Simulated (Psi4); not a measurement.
**Na2H2O2 ((NaOH)2 ring): levels of theory compared**

Wanted: a comparison of 5 runs (HF/STO-3G, HF/def2-SVP, BP86/def2-TZVP, SCS-MP2/def2-SVPD) of Na2H2O2 ((NaOH)2 ring). 

Program for the calculation: Psi4 1.11.

2 further runs of the same task are left out: 2 set aside as unsound or not needed.

### Step 1. The structure to begin with

Na2H2O2: 6 atoms, total charge 0, spin state singlet. Geometry: a GFN2-xTB relaxation, a rough one for these elements and not checked as a minimum.

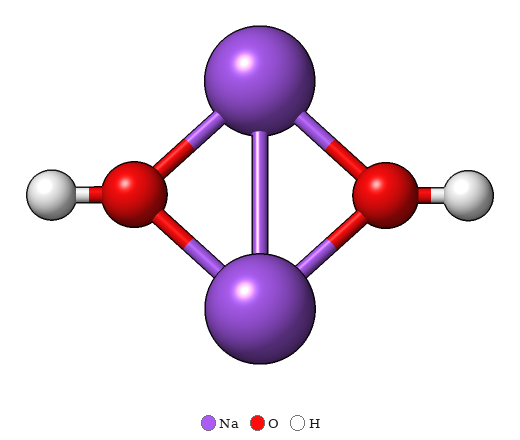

Viewed from a chosen angle; sodium purple, oxygen red, hydrogen white.

### Step 2. A single-point energy at HF/STO-3G (run 1)

calc.py

```python
import psi4

psi4.set_memory(1600000000)
psi4.set_num_threads(1)
psi4.set_output_file('h2na2o2.out', False)

geom = psi4.geometry("""
0 1
Na     1.25800958    -1.81837007    -1.42549600
O      2.43974981     0.97785768     0.88849253
Na    -1.26148667     1.81026314     1.43624855
O     -2.43954194    -0.98320561    -0.88006435
H      4.03456528     1.65574024     1.44977899
H     -4.03129605    -1.64230428    -1.46894081
units bohr
symmetry c1
""")

options = {'basis': 'STO-3G', 'puream': True, 'e_convergence': 1e-09, 'd_convergence': 1e-08, 'scf_type': 'pk'}
psi4.set_options(options)

energy_value = psi4.energy('scf', molecule=geom)
print(f'total energy {energy_value:.8f} hartree = {energy_value * 27.211386:.5f} eV')
```

Command:

```
$ python calc.py
```

h2na2o2.out:

```text
[...]
  Running in c1 symmetry.
[...]
  Nuclear repulsion =  145.955098765008330
[...]
  Multiplicity = 1
[...]
  Nalpha       = 20
  Nbeta        = 20
[...]
    Number of basis functions: 30
[...]
   @RHF iter   1:  -468.37546012823566   -2.66671e+00   1.73146e-02 DIIS/ADIIS
[...]
   @RHF iter   9:  -468.57724314653547   -1.13687e-13   3.11226e-09 DIIS
[...]
    Orbital Energies [Eh]
    ---------------------
    Doubly Occupied:
       1A    -40.128395     2A    -40.128129     3A    -19.886016
       4A    -19.885525     5A     -2.691328     6A     -2.690950
       7A     -1.349380     8A     -1.348240     9A     -1.346720
      10A     -1.346468    11A     -1.345865    12A     -1.343071
      13A     -0.988936    14A     -0.983014    15A     -0.347891
      16A     -0.308923    17A     -0.169434    18A     -0.162773
      19A     -0.155992    20A     -0.151517
[...]
  @RHF Final Energy:  -468.57724314653547
   => Energetics <=
    Nuclear Repulsion Energy =            145.9550987650083300
    One-Electron Energy =                -955.5475447076743194
    Two-Electron Energy =                 341.0152027961305521
    Total Energy =                       -468.5772431465354657
[...]
 Multipole Moments:
 ------------------------------------------------------------------------------------
     Multipole            Electronic (a.u.)      Nuclear  (a.u.)        Total (a.u.)
 ------------------------------------------------------------------------------------
 L = 1.  Multiply by 2.5417464519 to convert [e a0] to [Debye]
 Dipole X            :         -0.0074066            0.0033500           -0.0040567
 Dipole Y            :         -0.0100576            0.0106880            0.0006304
 Dipole Z            :          0.0122888           -0.0148397           -0.0025509
 Magnitude           :                                                    0.0048333
[...]
```

Standard output:

```text
total energy -468.57724315 hartree = -12750.63623 eV
```

It took 1.3 s on 1 thread of Intel Xeon 6975P-C (Granite Rapids), shared host; peak memory 0.18 GiB.

### Step 3. The energy at HF/def2-SVP (run 2)

h2na2o2.xyz

```xyz
6
H2Na2O2
Na     0.665710    -0.962240    -0.754340
O      1.291060     0.517460     0.470170
Na    -0.667550     0.957950     0.760030
O     -1.290950    -0.520290    -0.465710
H      2.135000     0.876180     0.767190
H     -2.133270    -0.869070    -0.777330
```

h2na2o2.py

```python
import psi4

psi4.set_memory('1600 MB')
psi4.set_num_threads(1)
psi4.core.set_output_file('h2na2o2.out', False)

with open('h2na2o2.xyz') as f:
    atoms = ''.join(f.readlines()[2:])
m = psi4.geometry('0 1\n' + atoms + 'symmetry c1')

psi4.set_options({
    'basis': 'def2-SVP',
    'puream': True,
    'e_convergence': 1e-09,
    'd_convergence': 1e-08,
    'scf_type': 'pk',
})

energy_value, wavefunction = psi4.energy("hf", molecule=m, return_wfn=True)
print('E =', round(energy_value, 9))
for k, v in sorted(psi4.core.scalar_variables().items()):
    print(f'{k:45s} {v:18.10f}')
```

Command:

```
$ python h2na2o2.py
```

h2na2o2.out:

```text
[...]
  Running in c1 symmetry.
[...]
  Nuclear repulsion =  145.955098706503804
[...]
  Multiplicity = 1
[...]
  Nalpha       = 20
  Nbeta        = 20
[...]
    Number of basis functions: 68
[...]
   @RHF iter   1:  -474.14587937346738   -1.11469e+00   1.25521e-02 DIIS/ADIIS
[...]
   @RHF iter  11:  -474.45248451181465   -5.11591e-13   2.28077e-09 DIIS
[...]
    Orbital Energies [Eh]
    ---------------------
    Doubly Occupied:
       1A    -40.364744     2A    -40.364586     3A    -20.408476
       4A    -20.408432     5A     -2.700086     6A     -2.699650
       7A     -1.429884     8A     -1.425444     9A     -1.425317
      10A     -1.424923    11A     -1.422670    12A     -1.422180
      13A     -1.132362    14A     -1.127533    15A     -0.527209
      16A     -0.499097    17A     -0.377917    18A     -0.370179
      19A     -0.367641    20A     -0.358219
[...]
  @RHF Final Energy:  -474.45248451181465
   => Energetics <=
    Nuclear Repulsion Energy =            145.9550987065038044
    One-Electron Energy =                -960.3020695887710190
    Two-Electron Energy =                 339.8944863704525687
    Total Energy =                       -474.4524845118146459
[...]
 Multipole Moments:
 ------------------------------------------------------------------------------------
     Multipole            Electronic (a.u.)      Nuclear  (a.u.)        Total (a.u.)
 ------------------------------------------------------------------------------------
 L = 1.  Multiply by 2.5417464519 to convert [e a0] to [Debye]
 Dipole X            :         -0.0057159            0.0033500           -0.0023659
 Dipole Y            :         -0.0069509            0.0106880            0.0037371
 Dipole Z            :          0.0077493           -0.0148397           -0.0070904
 Magnitude           :                                                    0.0083569
[...]
```

The script printed:

```text
E = -474.452484512
CURRENT ENERGY                                   -474.4524845118
CURRENT REFERENCE ENERGY                         -474.4524845118
DD SOLVATION ENERGY                                 0.0000000000
HF KINETIC ENERGY                                 473.9502447230
HF POTENTIAL ENERGY                              -948.4027292348
HF TOTAL ENERGY                                  -474.4524845118
HF VIRIAL RATIO                                     2.0010596888
NUCLEAR REPULSION ENERGY                          145.9550987065
ONE-ELECTRON ENERGY                              -960.3020695888
PCM POLARIZATION ENERGY                             0.0000000000
PE ENERGY                                           0.0000000000
SCF ITERATION ENERGY                             -474.4524845118
SCF ITERATIONS                                     11.0000000000
SCF TOTAL ENERGY                                 -474.4524845118
TWO-ELECTRON ENERGY                               339.8944863705
```

It took 1.7 s on 1 thread of Intel Xeon 6975P-C (Granite Rapids), shared host; peak memory 0.23 GiB.

Run 3 isn't shown in full; the table further down has it.

### Step 4. The energy at SCS-MP2/def2-SVPD (run 4)

calc.py

```python
import psi4

psi4.set_memory('1600 MB')
psi4.set_num_threads(1)
psi4.set_output_file('h2na2o2.out', False)

mol = psi4.geometry("""
0 1
Na     0.665710    -0.962240    -0.754340
O      1.291060     0.517460     0.470170
Na    -0.667550     0.957950     0.760030
O     -1.290950    -0.520290    -0.465710
H      2.135000     0.876180     0.767190
H     -2.133270    -0.869070    -0.777330
symmetry c1
""")

psi4.set_options({
    'basis': 'def2-SVPD',
    'scf_type': 'pk',
    'freeze_core': True,
    'mp2_type': 'df',
})

result = psi4.energy("scs-mp2")
print('E =', round(result, 9))
```

Command:

```
$ python calc.py
```

h2na2o2.out:

```text
[...]
  Running in c1 symmetry.
[...]
  Nuclear repulsion =  145.955098706503804
[...]
  Multiplicity = 1
[...]
  Nalpha       = 20
  Nbeta        = 20
[...]
    Number of basis functions: 98
[...]
   @RHF iter   1:  -474.09397123893609   -1.15123e+00   9.69051e-03 ADIIS/DIIS
[...]
   @RHF iter  11:  -474.47378975199615   -2.38742e-12   3.58823e-09 DIIS
[...]
    Orbital Energies [Eh]
    ---------------------
    Doubly Occupied:
       1A    -40.372656     2A    -40.372441     3A    -20.425039
       4A    -20.425016     5A     -2.707210     6A     -2.706769
       7A     -1.437617     8A     -1.433406     9A     -1.432089
      10A     -1.431536    11A     -1.430273    12A     -1.430224
      13A     -1.145568    14A     -1.140902    15A     -0.540981
      16A     -0.513179    17A     -0.391297    18A     -0.382313
      19A     -0.379560    20A     -0.368598
[...]
  @RHF Final Energy:  -474.47378975199615
   => Energetics <=
    Nuclear Repulsion Energy =            145.9550987065038044
    One-Electron Energy =                -959.9244323247658031
    Two-Electron Energy =                 339.4955438662658480
    Total Energy =                       -474.4737897519961507
[...]
 Multipole Moments:
 ------------------------------------------------------------------------------------
     Multipole            Electronic (a.u.)      Nuclear  (a.u.)        Total (a.u.)
 ------------------------------------------------------------------------------------
 L = 1.  Multiply by 2.5417464519 to convert [e a0] to [Debye]
 Dipole X            :         -0.0058631            0.0033500           -0.0025131
 Dipole Y            :         -0.0076190            0.0106880            0.0030690
 Dipole Z            :          0.0085098           -0.0148397           -0.0063299
 Magnitude           :                                                    0.0074701
[...]
	SCS-MP2 Total Energy (a.u.)        :  -474.90554554143648
	SOS-MP2 Total Energy (a.u.)        :  -474.86566180814111
	SCSN-MP2 Total Energy (a.u.)       :  -474.68437586379559
[...]
	SOS-PI-MP2 Total Energy (a.u.)     :  -474.93097381749863
[...]
	MP2 Total Energy (a.u.)            :  -474.92000099866965
[...]
```

On the terminal:

```text
E = -474.905545541
```

Wall time 4.5 s (1 thread of Intel Xeon 6975P-C (Granite Rapids), shared host); peak memory 0.56 GiB.

### Step 5. The energy at SCS-MP2/def2-SVPD (sfX2C) (run 5)

run.py

```python
import numpy as np
from ase.calculators.psi4 import Psi4
from ase import Atoms

mol = Atoms(['Na', 'O', 'Na', 'O', 'H', 'H'], positions=[
    [0.665710, -0.962240, -0.754340],
    [1.291060, 0.517460, 0.470170],
    [-0.667550, 0.957950, 0.760030],
    [-1.290950, -0.520290, -0.465710],
    [2.135000, 0.876180, 0.767190],
    [-2.133270, -0.869070, -0.777330],
])
calc = Psi4(atoms=mol, method='scs-mp2', basis='def2-SVPD', memory='1600MB', num_threads=1, charge=0, multiplicity=1, label='calc')
calc.psi4.set_options({'scf_type': 'pk', 'freeze_core': True, 'mp2_type': 'df', 'relativistic': 'x2c'})
mol.calc = calc

print(f'energy: {mol.get_potential_energy():.6f} eV')
```

Command:

```
$ python run.py
```

calc.dat:

```text
[...]
  Running in c1 symmetry.
[...]
  Nuclear repulsion =  145.955098706503804
[...]
  Multiplicity = 1
[...]
  Nalpha       = 20
  Nbeta        = 20
[...]
    Number of basis functions: 98
[...]
    WARNING: The X2C and Dirac Hamiltonians have substatially different eigenvalues!
             This is probably caused by the recontraction of the basis set.
[...]
   @RHF iter   1:  -474.57363651373441   -1.15085e+00   9.71967e-03 ADIIS/DIIS
[...]
   @RHF iter  11:  -474.95616649324586   -3.24007e-12   3.63162e-09 DIIS
[...]
    Orbital Energies [Eh]
    ---------------------
    Doubly Occupied:
       1A    -40.445126     2A    -40.444928     3A    -20.440832
       4A    -20.440811     5A     -2.717698     6A     -2.717269
       7A     -1.439562     8A     -1.435367     9A     -1.433988
      10A     -1.433441    11A     -1.432252    12A     -1.432193
      13A     -1.148779    14A     -1.144117    15A     -0.540914
      16A     -0.513101    17A     -0.391037    18A     -0.381983
      19A     -0.379266    20A     -0.368276
[...]
  @RHF Final Energy:  -474.95616649324586
   => Energetics <=
    Nuclear Repulsion Energy =            145.9550987065038044
    One-Electron Energy =                -960.4606533989707486
    Two-Electron Energy =                 339.5493881992210845
    Total Energy =                       -474.9561664932458598
[...]
 Multipole Moments:
 ------------------------------------------------------------------------------------
     Multipole            Electronic (a.u.)      Nuclear  (a.u.)        Total (a.u.)
 ------------------------------------------------------------------------------------
 L = 1.  Multiply by 2.5417464519 to convert [e a0] to [Debye]
 Dipole X            :         -0.0058713            0.0033500           -0.0025213
 Dipole Y            :         -0.0076484            0.0106880            0.0030396
 Dipole Z            :          0.0085505           -0.0148397           -0.0062892
 Magnitude           :                                                    0.0074263
[...]
	SCS-MP2 Total Energy (a.u.)        :  -475.38816094480558
	SOS-MP2 Total Energy (a.u.)        :  -475.38091774586047
	SCSN-MP2 Total Energy (a.u.)       :  -475.16692493858432
[...]
	SOS-PI-MP2 Total Energy (a.u.)     :  -475.41359091913853
[...]
	MP2 Total Energy (a.u.)            :  -475.40264734269590
[...]
```

Standard output:

```text
energy: -12935.970759 eV
```

Wall time 4.5 s (1 thread of Intel Xeon 6975P-C (Granite Rapids), shared host); peak memory 0.58 GiB.

### Step 6. All runs side by side

```csv
run,level,integration grid,properties,energy (Eh),dipole moment (D),HOMO energy (eV),LUMO energy (eV),wall time
1,HF/STO-3G,–,–,-468.577243,0.01,-4.12,13.85,1.3 s
2,HF/def2-SVP,–,–,-474.452485,0.02,-9.75,0.98,1.7 s
3,BP86/def2-TZVP,99 radial × 590 angular,"(lowdin, wiberg, mayer)",-476.422661,0.02,-4.42,-0.80,15 s
4,SCS-MP2/def2-SVPD,–,–,-474.905546,–,-10.03,0.62,4.5 s
5,SCS-MP2/def2-SVPD (sfX2C),–,–,-475.388161,–,-10.02,0.62,4.5 s
```

### Step 7. Summary of results

```
                                           quantity          value
                                run 5: total energy  -475.38816 Eh
         run 5: HOMO energy (Hartree–Fock orbitals)      -10.02 eV
         run 5: LUMO energy (Hartree–Fock orbitals)        0.62 eV
       run 5: HOMO–LUMO gap (Hartree–Fock orbitals)       10.64 eV
run 5: correlation energy (12 core orbitals frozen)     -432.0 mEh
```

What this shows: Over runs 1, 2, 3 the HOMO–LUMO gap runs from 3.62 eV (BP86/def2-TZVP) to 17.97 eV (HF/STO-3G). The two ends differ in method and basis. Some runs of one species differ in core potentials or relativity; totals across that change don't compare. In run 1 the basis is minimal, so the values are rough. All runs together took 27 s, the longest 15 s.
